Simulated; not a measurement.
# Al(100) / 3 layers LiH / Al(100): current against voltage

How much leaks through the barrier in Al(100) / 3 layers LiH / Al(100)?

Program: an electronic-structure code. Level of theory: plane-wave DFT, PBE+D3(BJ), PAW files; relaxation of a short slab with its lowest layers held, in the first sound run; inputs show where later runs differ. Results are calculated unless marked as measured.

## (1) The structure

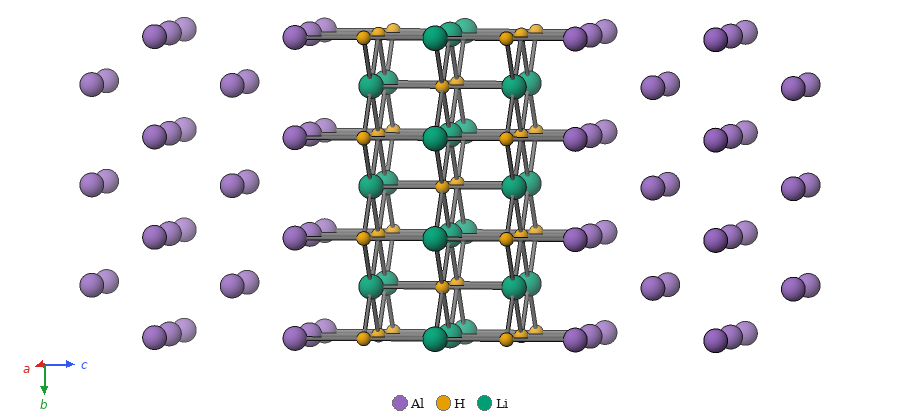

The cell as given, from the side, with the c axis across the page (aluminium purple, hydrogen orange, lithium teal). 2×3×1 cells are drawn. Some periodic images of atoms are drawn too.

The cell holds 14 atoms: 8 Al, 3 H and 3 Li. Its edges and angles: a = 2.862 Å, b = 2.862 Å, c = 35.225 Å, α = 90.0°, β = 90.0°, γ = 90.0°. It derives from LiH and Al. Vacuum lies along c.

## (2) Relaxing the junction's middle

The distances at the junction aren't known in advance. A short slab of four layers a side finds them cheaply; its lowest layers are held. D3(BJ) dispersion is added in case the barrier binds weakly; it also acts between the metal's atoms, where it tends to overbind.

b

Contents of input.yaml:

```yaml
crystal:
  lattice:
    - [2.862347037, 0.0, 0.0]
    - [0.0, 2.862347037, 0.0]
    - [0.0, 0.0, 35.2245901769]
  atoms:
    - { symbol: Al, position: [0.5, 0.5, 0.1703355517] }
    - { symbol: Al, position: [0.0, 0.0, 0.2277949853] }
    - { symbol: Al, position: [0.5, 0.5, 0.2852544188] }
    - { symbol: Al, position: [0.0, 0.0, 0.3427138524] }
    - { symbol: H, position: [0.0, 0.0, 0.3989578998] }
    - { symbol: Li, position: [0.5, 0.5, 0.3989578998] }
    - { symbol: H, position: [0.5, 0.5, 0.4574161121] }
    - { symbol: Li, position: [0.0, 0.0, 0.4574161121] }
    - { symbol: H, position: [0.0, 0.0, 0.5158743244] }
    - { symbol: Li, position: [0.5, 0.5, 0.5158743244] }
    - { symbol: Al, position: [0.0, 0.0, 0.5721183717] }
    - { symbol: Al, position: [0.5, 0.5, 0.6295778053] }
    - { symbol: Al, position: [0.0, 0.0, 0.6870372389] }
    - { symbol: Al, position: [0.5, 0.5, 0.7444966725] }
kpoints:
  mp_grid: { grid: [9, 9, 1] }
hamiltonian:
  xc: pbe
  dispersion: d3bj
scf:
  occupations: { method: fermi_dirac, width: 0.1 }
relax:
  f_tol: 0.03
  max_steps: 80
  constraints: [{ sites: [0, 1] }]
output:
  write_potential: true
  write_density: true
  volumetric_format: npy
```

The run is started by

```bash
$ dft run input.yaml --threads 8 --pin off --max-ram 14336MiB --backend cpu --events-out ev --progress --plain --runs-dir out
```

Numbers of over 12 decimals in the logs are rounded to 6 here.

The program printed:

```text
Warning: crystal.symmetry: narrowed to the stabiliser of the relax constraints — unitary ops 16 → 8; lowered at sites 0, 1, 12, 13 (the operations that carried what is held of a site onto what its image site leaves free; the constrained walk keeps no symmetry that its constraints do not admit)
Engine: dft, aarch64-unknown-linux-gnu
Pseudopotentials: kind: paw
Pseudopotential: Al, paw, valence charge 3, recommended cutoff 420 eV (normal), Al.paw
Pseudopotential: H, paw, valence charge 1, recommended cutoff 420 eV (normal), H.paw
Pseudopotential: Li, paw, valence charge 3, recommended cutoff 420 eV (normal), Li.paw
Functional definition: PBE
  parameter kappa = 0.804
  parameter beta = 0.066725
  exchange = pbe_x(kappa = kappa, mu = beta*pi^2/3)
  correlation = pbe_c(beta = beta)
Crystal: 14 atoms, lattice volume = 288.596 Å³
Basis set: ecut = 420 eV, 5649 PW (Γ), exchange–correlation on 40×40×480 points (8 copies of the dense FFT grid, shifted against one another)
Bands: 32, of which v1, the nominal top of the filled ones, is band 18 counted from 1 (17 counted from 0)
Symmetry: 8 space group operations
k-points: 15 of 81
Non-local potential: Al, projectors of the file, l = 0: 2, l = 1: 2, l = 2: 1
Non-local potential: H, projectors of the file, l = 0: 2, l = 1: 1
Non-local potential: Li, projectors of the file, l = 0: 3, l = 1: 2, l = 2: 1
PAW form: soft (Blöchl's): semilocal exchange-correlation on the pseudo side does not see the compensation charge
PAW one-centre angular grid: Al, 110 points (default); XC on 64 Gauss nodes
PAW one-centre angular grid: H, 110 points (default); XC on 64 Gauss nodes
PAW one-centre angular grid: Li, 110 points (default); XC on 64 Gauss nodes
Initial density: superposition of atomic densities (neutral atoms: chi_scale 0, normalization atom), corrected by the library's trained network
Initial wavefunctions: pseudopotential atomic-orbital guess
Functional: x = pbe(κ = 0.804, μ = 0.219515), c = pbe(β = 0.066725)
SCF iter   1: F=—  HF=-4965.250130 eV  |F-HF|=—  |Δ(HF+E_count)|=         —  Δρ=1.85e-3  dr2=2.50e-1  ethr=1.77e-3  ⟨swp⟩=10.8  Hψ=3215  notcnv=0  defer=8
preconditioner: auto → LDOS  [metal: Δε(μ)=0.019 eV  Ē_g=7.408 eV  σ=0.100 eV  W_gap=0.05  n_scr=20 (ndim 8)  ℏωp=12.0 eV  f_vac=0.300  D(μ)=5.44/eV (n_scr^D=20)  β→1.0]
SCF iter   2: F=—  HF=-4965.247062 eV  |F-HF|=—  |Δ(HF+E_count)|=   3.07e-3  Δρ=4.78e-4  dr2=1.90e-3  ethr=6.93e-4  ⟨swp⟩=1.3  Hψ=633  notcnv=0  defer=31
SCF iter   3: F=—  HF=-4965.247727 eV  |F-HF|=—  |Δ(HF+E_count)|=   6.64e-4  Δρ=1.15e-4  dr2=5.11e-4  ethr=5.27e-6  ⟨swp⟩=2.6  Hψ=713  notcnv=0  defer=31
iter 4 did not close the SCF: its close was put off for the readings that it lacked (scf_convergence_deferred on its scf_iter line)
SCF iter   4: F=-4965.247708 eV  HF=-4965.247714 eV  |F-HF|=5.15e-6  |Δ(HF+E_count)|=   1.30e-5  Δρ=3.84e-5  dr2=9.72e-6  ethr=1.42e-6  ⟨swp⟩=1.2  Hψ=473  notcnv=0  defer=32
iter 5 did not close the SCF: its close was put off for the readings that it lacked (scf_convergence_deferred on its scf_iter line)
SCF iter   5: F=-4965.247713 eV  HF=-4965.247713 eV  |F-HF|=8.90e-7  |Δ(HF+E_count)|=   1.37e-7  Δρ=9.33e-6  dr2=1.42e-6  ethr=2.70e-8  ⟨swp⟩=2.4  Hψ=707  notcnv=0  defer=32
SCF iter   6: F=-4965.247714 eV  HF=-4965.247714 eV  |F-HF|=3.04e-9  |Δ(HF+E_count)|=   2.68e-7  Δρ=1.77e-6  dr2=1.65e-8  ethr=3.95e-9  ⟨swp⟩=9.1  Hψ=3066  notcnv=0
SCF 1 converged in 6 iterations: F = -4965.247714 eV  dr2 = 1.65e-8
  greatest PAW one-centre occupation: 1.000 electrons in one spin orbital (limit 2), on the Li atom at site 5 (counted from 0), in its partial waves of l = 0
relax step   1: F+E_penalty+E_count = -4965.24771370 eV  Δ(F+E_penalty+E_count) = +0.000e0 eV  max|allowed force component| = 2.746e-1 eV/Å  Δτ_max = 0.0000 Å  (6 SCF iters, dr2 threshold 2.25e-5 eV, accepted)
Initial density: handed on by an earlier stage of this run
Initial wavefunctions: those handed on with the density
iter 1 solved again at ethr=8.12e-4 eV; its pass at ethr=3.10e-3 eV (dr2=2.92e-1 eV) is discarded
SCF iter   1: F=—  HF=-4965.342101 eV  |F-HF|=—  |Δ(HF+E_count)|=         —  Δρ=4.59e-3  dr2=2.60e-1  ethr=8.12e-4  ⟨swp⟩=1.4  Hψ=2039  notcnv=0  defer=44
preconditioner: auto → LDOS  [metal: Δε(μ)=0.048 eV  Ē_g=7.381 eV  σ=0.100 eV  W_gap=0.12  n_scr=20 (ndim 8)  ℏωp=12.0 eV  f_vac=0.295  D(μ)=5.41/eV (n_scr^D=20)  β→1.0]
SCF iter   2: F=—  HF=-4965.302835 eV  |F-HF|=—  |Δ(HF+E_count)|=   3.93e-2  Δρ=1.22e-3  dr2=1.47e-2  ethr=7.21e-4  ⟨swp⟩=2.6  Hψ=710  notcnv=0  defer=44
SCF iter   3: F=—  HF=-4965.301672 eV  |F-HF|=—  |Δ(HF+E_count)|=   1.16e-3  Δρ=4.01e-4  dr2=1.69e-3  ethr=4.10e-5  ⟨swp⟩=2.1  Hψ=736  notcnv=0  defer=44
SCF iter   4: F=—  HF=-4965.301616 eV  |F-HF|=—  |Δ(HF+E_count)|=   5.55e-5  Δρ=8.40e-5  dr2=8.56e-5  ethr=4.70e-6  ⟨swp⟩=2.2  Hψ=691  notcnv=0  defer=44
SCF iter   5: F=—  HF=-4965.301620 eV  |F-HF|=—  |Δ(HF+E_count)|=   3.94e-6  Δρ=2.31e-5  dr2=7.01e-6  ethr=2.38e-7  ⟨swp⟩=2.1  Hψ=638  notcnv=0  defer=44
SCF iter   6: F=-4965.301621 eV  HF=-4965.301621 eV  |F-HF|=1.50e-8  |Δ(HF+E_count)|=   9.06e-7  Δρ=4.98e-6  dr2=1.63e-7  ethr=1.31e-8  ⟨swp⟩=10.8  Hψ=3074  notcnv=0
SCF 2 converged in 6 iterations: F = -4965.301621 eV  dr2 = 1.63e-7
  greatest PAW one-centre occupation: 1.000 electrons in one spin orbital (limit 2), on the Li atom at site 7 (counted from 0), in its partial waves of l = 0
relax step   2: F+E_penalty+E_count = -4965.30162117 eV  Δ(F+E_penalty+E_count) = -5.391e-2 eV  max|allowed force component| = 1.638e-1 eV/Å  Δτ_max = 0.1183 Å  (6 SCF iters, dr2 threshold 4.71e-6 eV, accepted)
iter 1 solved again at ethr=8.80e-4 eV; its pass at ethr=3.10e-3 eV (dr2=3.17e-1 eV) is discarded
SCF iter   1: F=—  HF=-4965.363817 eV  |F-HF|=—  |Δ(HF+E_count)|=         —  Δρ=5.14e-3  dr2=3.16e-1  ethr=8.80e-4  ⟨swp⟩=1.1  Hψ=2299  notcnv=0  defer=43
preconditioner: auto → LDOS  [metal: Δε(μ)=0.024 eV  Ē_g=7.347 eV  σ=0.100 eV  W_gap=0.06  n_scr=20 (ndim 8)  ℏωp=12.0 eV  f_vac=0.290  D(μ)=5.13/eV (n_scr^D=20)  β→1.0]
SCF iter   2: F=—  HF=-4965.317085 eV  |F-HF|=—  |Δ(HF+E_count)|=   4.67e-2  Δρ=1.10e-3  dr2=2.00e-2  ethr=8.78e-4  ⟨swp⟩=2.5  Hψ=669  notcnv=0  defer=43
SCF iter   3: F=—  HF=-4965.316537 eV  |F-HF|=—  |Δ(HF+E_count)|=   5.48e-4  Δρ=2.98e-4  dr2=1.13e-3  ethr=5.56e-5  ⟨swp⟩=2.1  Hψ=669  notcnv=0  defer=43
SCF iter   4: F=—  HF=-4965.316788 eV  |F-HF|=—  |Δ(HF+E_count)|=   2.51e-4  Δρ=1.02e-4  dr2=1.70e-4  ethr=3.15e-6  ⟨swp⟩=2.2  Hψ=649  notcnv=0  defer=44
SCF iter   5: F=—  HF=-4965.316784 eV  |F-HF|=—  |Δ(HF+E_count)|=   3.65e-6  Δρ=2.49e-5  dr2=1.34e-5  ethr=4.71e-7  ⟨swp⟩=1.5  Hψ=509  notcnv=0  defer=44
SCF iter   6: F=-4965.316784 eV  HF=-4965.316785 eV  |F-HF|=3.56e-7  |Δ(HF+E_count)|=   3.73e-7  Δρ=5.31e-6  dr2=5.21e-7  ethr=4.66e-9  ⟨swp⟩=11.3  Hψ=3237  notcnv=0
SCF 3 converged in 6 iterations: F = -4965.316784 eV  dr2 = 5.21e-7
relax step   3: F+E_penalty+E_count = -4965.31678439 eV  Δ(F+E_penalty+E_count) = -1.516e-2 eV  max|allowed force component| = 1.516e-1 eV/Å  Δτ_max = 0.1828 Å  (6 SCF iters, dr2 threshold 1.68e-6 eV, accepted)
[...]
relax step   4: F+E_penalty+E_count = -4965.32741605 eV  Δ(F+E_penalty+E_count) = -1.063e-2 eV  max|allowed force component| = 6.771e-2 eV/Å  Δτ_max = 0.1065 Å  (5 SCF iters, dr2 threshold 8.18e-6 eV, accepted)
[...]
relax step   5: F+E_penalty+E_count = -4965.33155466 eV  Δ(F+E_penalty+E_count) = -4.139e-3 eV  max|allowed force component| = 2.700e-2 eV/Å  Δτ_max = 0.1152 Å  (5 SCF iters, dr2 threshold 9.14e-7 eV, accepted)
[...]
relax step   6: F+E_penalty+E_count = -4965.33155506 eV  Δ(F+E_penalty+E_count) = -3.948e-7 eV  max|allowed force component| = 2.710e-2 eV/Å  Δτ_max = 0.0000 Å  (3 SCF iters, accepted)
[...]
relax step   7: F+E_penalty+E_count = -4965.33249880 eV  Δ(F+E_penalty+E_count) = -9.437e-4 eV  max|allowed force component| = 6.759e-2 eV/Å  Δτ_max = 0.1256 Å  (6 SCF iters, accepted)
[...]
relax step   8: F+E_penalty+E_count = -4965.33365545 eV  Δ(F+E_penalty+E_count) = -1.157e-3 eV  max|allowed force component| = 1.913e-2 eV/Å  Δτ_max = 0.0290 Å  (5 SCF iters, dr2 threshold 4.57e-6 eV, accepted)
iter 1 solved again at ethr=5.60e-10 eV; its pass at ethr=3.10e-3 eV (dr2=2.02e-7 eV) is discarded
SCF iter   1: F=—  HF=-4965.333257 eV  |F-HF|=—  |Δ(HF+E_count)|=         —  Δρ=4.64e-6  dr2=2.04e-7  ethr=5.60e-10  ⟨swp⟩=1.0  Hψ=1323  notcnv=0  defer=50
preconditioner: auto → LDOS  [metal: Δε(μ)=0.058 eV  Ē_g=7.286 eV  σ=0.100 eV  W_gap=0.14  n_scr=20 (ndim 8)  ℏωp=12.0 eV  f_vac=0.281  D(μ)=4.97/eV (n_scr^D=18)  β→1.0]
SCF iter   2: F=—  HF=-4965.333656 eV  |F-HF|=—  |Δ(HF+E_count)|=   3.98e-4  Δρ=3.22e-6  dr2=1.08e-7  ethr=5.60e-10  ⟨swp⟩=2.0  Hψ=725  notcnv=0  defer=50
SCF iter   3: F=-4965.333656 eV  HF=-4965.333656 eV  |F-HF|=1.25e-8  |Δ(HF+E_count)|=   2.17e-8  Δρ=1.28e-6  dr2=1.93e-8  ethr=2.78e-10  ⟨swp⟩=8.9  Hψ=2435  notcnv=0
SCF 9 converged in 3 iterations: F = -4965.333656 eV  dr2 = 1.93e-8
relax step   9: F+E_penalty+E_count = -4965.33365554 eV  Δ(F+E_penalty+E_count) = -9.013e-8 eV  max|allowed force component| = 1.914e-2 eV/Å  Δτ_max = 0.0000 Å  (3 SCF iters, accepted)
NSCF: frozen V_eff on 15 k-points
the band table was solved once a step of the walk had ended and its energy, with any forces and stress, was formed, with the checks that follow a solve (3579 applications of the Hamiltonian). They found nothing against the state; the energy, forces and stress were not computed again (output.eigenvalues in the input reference)
WARN: The output density's exchange-correlation potential varies sharply where the density is thin. Do not read a vacuum level from v_tot or v_xc, or from such a field of the output density. On a cell that repeats whose density bears no net charge and no dipole along the vacuum's axis use v_es (v_loc + v_h of the components); under efield.dipole_correction with no amplitude use v_es + v_field, which holds any externa [...]
SCF converged after 3 iterations
Free energy (F): -4965.333656 eV
Harris-Foulkes:  -4965.333656 eV  (|F-HF|=1.25e-8)
Internal energy: -4965.178980 eV  (E = F + TS)
E sigma→0 (E₀):  -4965.256318 eV
Entropy (-TS):   -0.154675 eV (-11.048 meV/atom)
Fermi energy:    2.531525 eV
--- Per-component energies (eV) ---
  E_band       = -310.441009
  E_kinetic    = 280.071253
  E_local      = -12175.117555  (includes V_loc(G=0)·N_el)
  E_nonlocal   = -11.973756
  E_hartree    = 5984.106155
  E_xc         = -373.049259
  E_vxc        = -302.680704  (∫ρ·V_xc dr)
  E_paw        = -3802.752414  (= ΣΔE_a)
  E_vpaw       = -68.940930  (= ΣTr[D̂ρ^β])
  E_aug_tail   = -0.003270  (compensation charges beyond the density's cutoff)
  E_ewald      = 5136.693915
  E_disp       = -3.154050  (pairwise vdW)
  E_smearing   = -0.154675  (= −TS)
  E_closure    = 0.000000  (closes the sum)
  Σ components = -4965.333656   (vs F -4965.333656, Δ=0.00e0)
--- Forces (eV/Å), atoms counted from 1 ---
  atom   1  Al    -0.00000000     0.00000000    -0.08881955
  atom   2  Al     0.00000000    -0.00000000     0.08081840
  atom   3  Al    -0.00000000     0.00000000    -0.00146022
  atom   4  Al     0.00000000     0.00000000     0.00844741
  atom   5  H     -0.00000000    -0.00000000    -0.00255840
  atom   6  Li    -0.00000000    -0.00000000    -0.00681106
  atom   7  H      0.00000000    -0.00000000     0.01913838
  atom   8  Li    -0.00000000    -0.00000000    -0.00566887
  atom   9  H      0.00000000    -0.00000000     0.00666365
  atom  10  Li     0.00000000    -0.00000000     0.00183151
  atom  11  Al    -0.00000000     0.00000000    -0.00492953
  atom  12  Al    -0.00000000     0.00000000    -0.01396277
  atom  13  Al     0.00000000    -0.00000000     0.01296622
  atom  14  Al    -0.00000000     0.00000000    -0.00568046
  max |Σ_I F_I| component: 2.53e-5 eV/Å
--- Band table (eV; the first three rows and the last of 15) ---
  k-point 0: bands = [... 14 lower, 0.6892, 1.5345, 3.8362, 4.4896, 6.0951, 6.4544, 7.4579, 7.5448, ... 10 higher]
  k-point 1: bands = [... 14 lower, 0.8877, 1.6513, 4.0370, 4.6397, 5.4812, 5.5436, 6.2480, 6.5964, ... 10 higher]
  k-point 2: bands = [... 14 lower, 1.4750, 1.9575, 2.4774, 2.5391, 3.6229, 3.6930, 4.6788, 5.1340, ... 10 higher]
  k-point 14: bands = [... 14 lower, 1.5783, 1.6405, 2.0766, 2.1040, 2.8300, 2.8705, 3.0230, 3.0360, ... 10 higher]
--- Relaxed structure (9 steps of the walk, 9 accepted, 0 SCFs on fresh bases) ---
  F+E_penalty+E_count = -4965.33365554 eV   max|allowed force component| = 1.914e-2 eV/Å
  atoms:
    - { symbol: Al, position: [0.500000, 0.500000, 0.170336] }
    - { symbol: Al, position: [0.0, 0.0, 0.227795] }
    - { symbol: Al, position: [0.500000, 0.500000, 0.287052] }
    - { symbol: Al, position: [6.7609790681439365e-18, 0, 0.345542] }
    - { symbol: H, position: [2.102575686564184e-17, 0, 0.407752] }
    - { symbol: Li, position: [0.500000, 0.500000, 0.407786] }
    - { symbol: H, position: [0.500000, 0.500000, 0.463376] }
    - { symbol: Li, position: [1.620979194977094e-17, 0, 0.464196] }
    - { symbol: H, position: [7.739189969680413e-18, 0, 0.519111] }
    - { symbol: Li, position: [0.500000, 0.500000, 0.520814] }
    - { symbol: Al, position: [3.1267434728676956e-17, 0.0, 0.585196] }
    - { symbol: Al, position: [0.500000, 0.500000, 0.644165] }
    - { symbol: Al, position: [4.045898514566644e-17, 0, 0.703959] }
    - { symbol: Al, position: [0.500000, 0.500000, 0.762588] }
```

Elapsed: 14 s, on 8 threads of Arm Neoverse V2, shared host; peak memory 0.75 GiB.

Step by step:

```tsv
step	energy less that of the first step (eV)	largest force component (eV/Å)
1	0.0000	0.2746
2	-0.0539	0.1638
3	-0.0691	0.1516
4	-0.0797	0.0677
5	-0.0838	0.0270
6	-0.0838	0.0271
7	-0.0848	0.0676
8	-0.0859	0.0191
9	-0.0859	0.0191
```

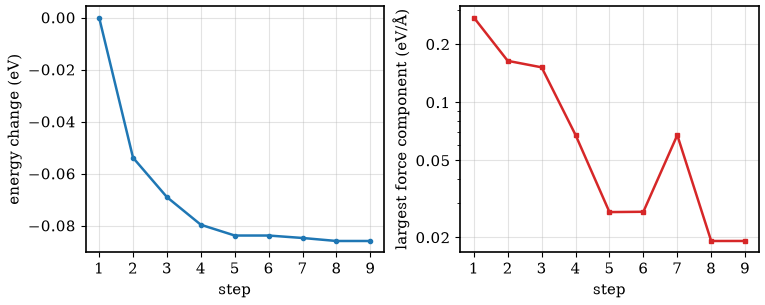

Energy and largest force along the relaxation.

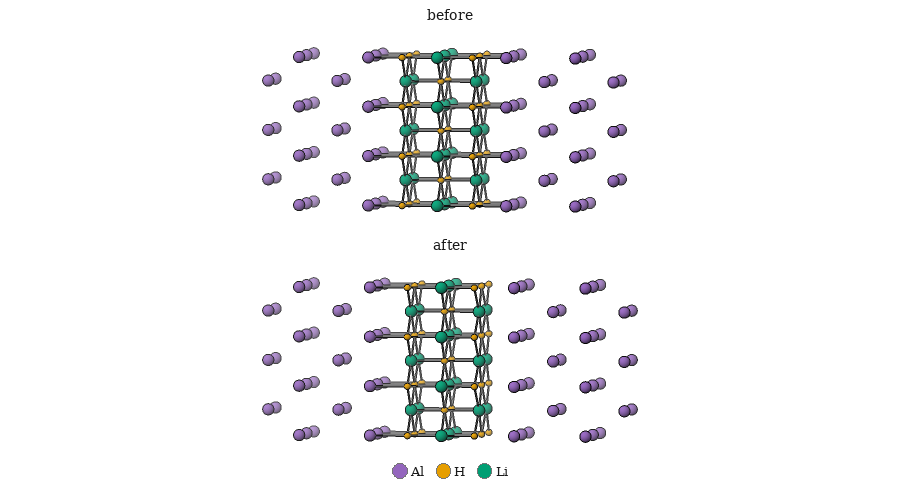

The structure before and after the relaxation, drawn at the same scale.

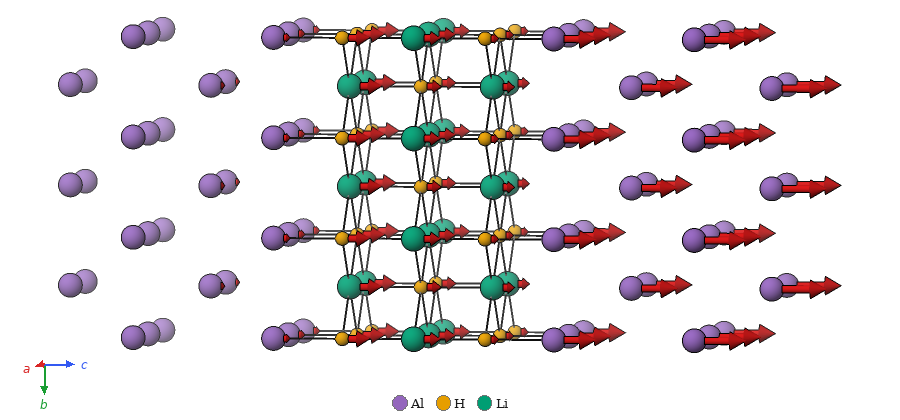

Displacements in the relaxation, exaggerated; the longest in the cell stands for 0.64 Å. 2×3×1 cells are drawn. Some periodic images of atoms are drawn too.

The atoms that moved most (Å):

```tsv
atom	dx	dy	dz	length
Al14	0.000	0.000	0.637	0.637
Al13	0.000	0.000	0.596	0.596
Al12	0.000	0.000	0.514	0.514
Al11	0.000	0.000	0.461	0.461
Li6	0.000	0.000	0.311	0.311
H5	0.000	0.000	0.310	0.310
Li8	0.000	0.000	0.239	0.239
H7	0.000	0.000	0.210	0.210
```

This step gave:

- free energy: -4965.3337 eV
- energy at zero smearing: -4965.2563 eV
- Fermi energy: 2.532 eV

The largest force component on a free atom ends at 0.019 eV/Å, under the tolerance of 0.03, after 9 steps.

(Part 1 of 2 ends here.)

[Logs are printed without paths, hosts, clocks, repeated set-up lines and the standing remarks that a program may print on its own settings, such as how far it seeks lower states.]

[Hosts, paths, dates, database ids (printed as entryN), source tags and the programs' standing remarks are cut or masked in the printed files.]
